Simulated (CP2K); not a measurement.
# GFN1-xTB run of B2NH7 (mu-NH2-B2H5)

What is the energy difference between two shapes of B2NH7 (mu-NH2-B2H5) at GFN1-xTB? 

Program for the calculation: CP2K 2026.2.

1 further run of the same task is left out (set aside as unsound or not needed).

## Step 1: Starting point

The species is B2NH7 (10 atoms), meant as a singlet with charge 0. Geometry: relaxed at GFN2-xTB.

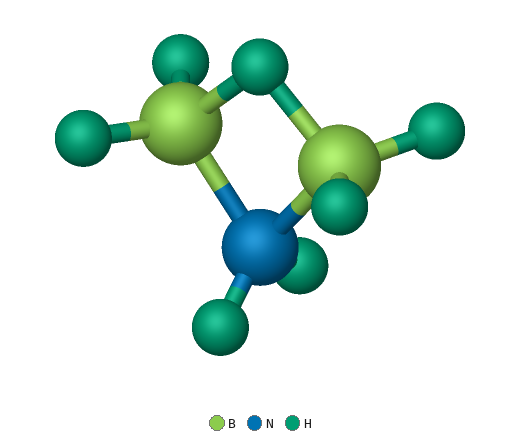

The structure, seen from a chosen angle (boron green, nitrogen blue, hydrogen teal).

## Step 2: Energy and forces at GFN1-xTB

Input file molecule.inp:

```
&GLOBAL
   PROJECT molecule
   RUN_TYPE ENERGY_FORCE
   PRINT_LEVEL MEDIUM
&END

&FORCE_EVAL
   METHOD Quickstep
   &DFT
      # Quickstep
      &QS
         METHOD XTB
         EPS_DEFAULT 1.0E-10
         &XTB
            GFN_TYPE 1
            CHECK_ATOMIC_CHARGES F
         &END
      &END
      &POISSON
         PERIODIC NONE
         POISSON_SOLVER ANALYTIC
      &END
      # SCF settings
      &SCF
         SCF_GUESS ATOMIC
         EPS_SCF 1.0E-07
         MAX_SCF 30
         &OT
            MINIMIZER DIIS
            PRECONDITIONER FULL_ALL
         &END
         &OUTER_SCF
            EPS_SCF 1.0E-07
            MAX_SCF 5
         &END
      &END
      &PRINT
         &MOMENTS
            PERIODIC F
            REFERENCE COM
            MAX_MOMENT 1
         &END
         &MO_CUBES
            NLUMO 1
            NHOMO -1
            WRITE_CUBE F
         &END
         &HIRSHFELD OFF
         &END
      &END
   &END
   # atoms, cell and kinds
   &SUBSYS
      &CELL
         ABC 11 10.9 10.8
         PERIODIC NONE
      &END
      &COORD
         B      0.610040     0.718790    -0.405110
         N     -0.689730     0.383640     0.370470
         B     -0.073060    -1.016690     0.116980
         H      0.997740    -0.555620    -0.537630
         H      0.411470     1.135930    -1.489330
         H      1.420560     1.261220     0.256260
         H     -0.739630     0.691800     1.330740
         H     -1.562120     0.586200    -0.095940
         H      0.317500    -1.537810     1.099080
         H     -0.692760    -1.667450    -0.645510
      &END
      &TOPOLOGY
         &CENTER_COORDINATES
         &END
      &END
   &END
   &PRINT
      &FORCES ON
      &END
   &END
&END
```

Run with:

```sh
OMP_NUM_THREADS=1 cp2k.psmp -i molecule.inp -o molecule.out
```

What it wrote:

```text
CP2K| version string:                                       CP2K version 2026.2
[...]
 GLOBAL| Method name                                                        CP2K
[...]
 GLOBAL| Run type                                                   ENERGY_FORCE
[...]
                             - Atoms:                                         10
[...]
                             - Spherical basis functions:                     26
[...]
 Number of electrons:                                                         18
[...]
     1 OT DIIS     0.15E+00    0.0     0.02373545        -9.7418746381 -9.74E+00
[...]
     7 OT DIIS     0.15E+00    0.0     0.00000005        -9.7514312463 -1.03E-10
  *** SCF run converged in     7 steps ***
[...]
 TB_DIPOLE| Moment [Debye]         -1.48784624       0.82786602       0.79674758
 TB_DIPOLE| Derivative [a.u.]       0.00000000       0.00000000       0.00000000
[...]
 ENERGY| Total FORCE_EVAL ( QS ) energy [hartree]             -9.751431246280324
 FORCES| Atomic forces [hartree/bohr]
 FORCES|   Atom     x               y               z               |f|
 FORCES|      1  1.67803053E-03  5.57932960E-03 -1.40381698E-03   5.99294647E-03
 FORCES|      2 -9.74471598E-03  5.23681968E-03  5.11156398E-03   1.21865441E-02
 FORCES|      3 -2.64887405E-03 -5.04844458E-03  1.89869764E-03   6.00902480E-03
 FORCES|      4  3.70979808E-03 -1.92471084E-03 -1.99786558E-03   4.63234071E-03
 FORCES|      5 -1.68386197E-03 -7.02545656E-04 -4.03303496E-03   4.42654860E-03
 FORCES|      6  2.72538596E-03 -9.62629737E-05  3.54810632E-03   4.47504789E-03
 FORCES|      7  1.87139772E-03 -1.39942594E-03 -2.24750772E-03   3.24219267E-03
 FORCES|      8  2.94338960E-03 -1.21710278E-03 -2.83640047E-04   3.19770749E-03
 FORCES|      9  2.77698534E-03  4.02312316E-05  3.50404213E-03   4.47119418E-03
 FORCES|     10 -1.62753522E-03 -4.67887749E-04 -4.09654478E-03   4.43277215E-03
 FORCES| Sum     3.25260652E-18  5.07948718E-17 -8.67361738E-17
 FORCES| Total atomic force                                       1.00567700E-16
[...]
```

Wall time 1.3 s (1 thread of AMD EPYC 7R43 (Zen 3), shared host); peak memory 0.19 GiB.

## Step 3: The distorted shape, same level

Input file qs.inp:

```
&GLOBAL
 PROJECT_NAME qs
 RUN_TYPE ENERGY_FORCE
 PRINT_LEVEL MEDIUM
&END GLOBAL

&FORCE_EVAL
 METHOD QUICKSTEP
 &DFT
  &QS
   METHOD XTB
   EPS_DEFAULT 1.0E-10
   &XTB
    GFN_TYPE 1
    CHECK_ATOMIC_CHARGES F
   &END XTB
  &END QS
  &POISSON
   PERIODIC NONE
   POISSON_SOLVER ANALYTIC
  &END POISSON
  &SCF
   SCF_GUESS ATOMIC
   EPS_SCF 1.0E-07
   MAX_SCF 30
   &OT
    MINIMIZER DIIS
    PRECONDITIONER FULL_ALL
   &END OT
   &OUTER_SCF
    EPS_SCF 1.0E-07
    MAX_SCF 5
   &END OUTER_SCF
  &END SCF
  &PRINT
   &MOMENTS
    PERIODIC F
    REFERENCE COM
    MAX_MOMENT 1
   &END MOMENTS
   &MO_CUBES
    NLUMO 1
    NHOMO -1
    WRITE_CUBE F
   &END MO_CUBES
   &HIRSHFELD OFF
   &END HIRSHFELD
  &END PRINT
 &END DFT
 &SUBSYS
  &CELL
   ABC 11 10.9 10.9
   PERIODIC NONE
  &END CELL
  &COORD
   B      0.625229     0.723630    -0.408885
   N     -0.696003     0.416913     0.378163
   B     -0.073313    -1.028202     0.138081
   H      1.013421    -0.547449    -0.565114
   H      0.395337     1.188188    -1.510766
   H      1.400888     1.288282     0.230650
   H     -0.736253     0.680282     1.359702
   H     -1.554743     0.591984    -0.094463
   H      0.319114    -1.542784     1.090158
   H     -0.695331    -1.649447    -0.616660
  &END COORD
  &TOPOLOGY
   &CENTER_COORDINATES
   &END CENTER_COORDINATES
  &END TOPOLOGY
 &END SUBSYS
 &PRINT
  &FORCES ON
  &END FORCES
 &END PRINT
&END FORCE_EVAL
```

Run with:

```sh
OMP_NUM_THREADS=1 cp2k.psmp qs.inp > qs.out
```

What it wrote:

```text
CP2K| version string:                                       CP2K version 2026.2
[...]
 GLOBAL| Method name                                                        CP2K
[...]
 GLOBAL| Run type                                                   ENERGY_FORCE
[...]
                             - Atoms:                                         10
[...]
                             - Spherical basis functions:                     26
[...]
 Number of electrons:                                                         18
[...]
     1 OT DIIS     0.15E+00    0.0     0.02512674        -9.7386163465 -9.74E+00
[...]
     8 OT DIIS     0.15E+00    0.0     0.00000005        -9.7488881281 -2.04E-11
  *** SCF run converged in     8 steps ***
[...]
 TB_DIPOLE| Moment [Debye]         -1.43971682       0.58207735       0.91444778
 TB_DIPOLE| Derivative [a.u.]       0.00000000       0.00000000       0.00000000
[...]
 ENERGY| Total FORCE_EVAL ( QS ) energy [hartree]             -9.748888128086474
 FORCES| Atomic forces [hartree/bohr]
 FORCES|   Atom     x               y               z               |f|
 FORCES|      1 -1.50498756E-02  6.21772277E-03 -1.69749198E-02   2.35224730E-02
 FORCES|      2  1.29943544E-02 -1.39086379E-02  1.26455136E-02   2.28519686E-02
 FORCES|      3 -3.35976322E-03  1.96702122E-02 -7.52076388E-03   2.13252701E-02
 FORCES|      4 -1.97795077E-03 -1.37620722E-03  2.20577351E-03   3.26675256E-03
 FORCES|      5  1.13643386E-03 -8.49075859E-03  8.74304576E-03   1.22403151E-02
 FORCES|      6  1.21178909E-02  3.79573286E-03  1.04810889E-02   1.64652389E-02
 FORCES|      7  3.68162480E-04  7.01766266E-04 -9.92055882E-03   9.95216091E-03
 FORCES|      8 -7.15632726E-03  2.41076226E-03 -3.41577675E-03   8.28808333E-03
 FORCES|      9  7.20144867E-03 -3.37181582E-03  1.39800186E-02   1.60832498E-02
 FORCES|     10 -6.27437346E-03 -5.64877686E-03 -1.02234211E-02   1.32587625E-02
 FORCES| Sum    -2.51534904E-17 -2.86229374E-17 -4.09394740E-16
 FORCES| Total atomic force                                       4.11164230E-16
[...]
```

It took 1.2 s on 1 thread of AMD EPYC 7R43 (Zen 3), shared host; peak memory 0.19 GiB.

## Step 4: Outcome

Level: GFN1-xTB.

| quantity | value |
| --- | --- |
| first shape: total energy | -9.75143 Eh |
| first shape: dipole moment (from atomic charges alone) | 1.88 D |
| first shape: HOMO energy | -11.83 eV |
| first shape: dispersion energy | -6.15 kJ/mol |
| first shape: largest force on an atom | 0.627 eV/Å |
| distorted shape: total energy | -9.74889 Eh |
| distorted shape: dipole moment (from atomic charges alone) | 1.80 D |
| distorted shape: HOMO energy | -11.82 eV |
| distorted shape: dispersion energy | -6.14 kJ/mol |
| distorted shape: largest force on an atom | 1.210 eV/Å |
| energy change with the atoms displaced | 0.069 eV |

**Reading.** With the atoms displaced the energy rises by 0.07 eV (6.7 kJ/mol). The first shape isn't relaxed at this level, so the change isn't measured from a minimum. The largest force (first shape) is 0.63 eV/Å: the shape isn't a stationary point for this species at this level. The dipole (first shape) comes from point charges on the atoms alone, without atomic dipoles, so it is partial. The dipole (distorted shape) comes from point charges on the atoms alone, without atomic dipoles, so it is partial.
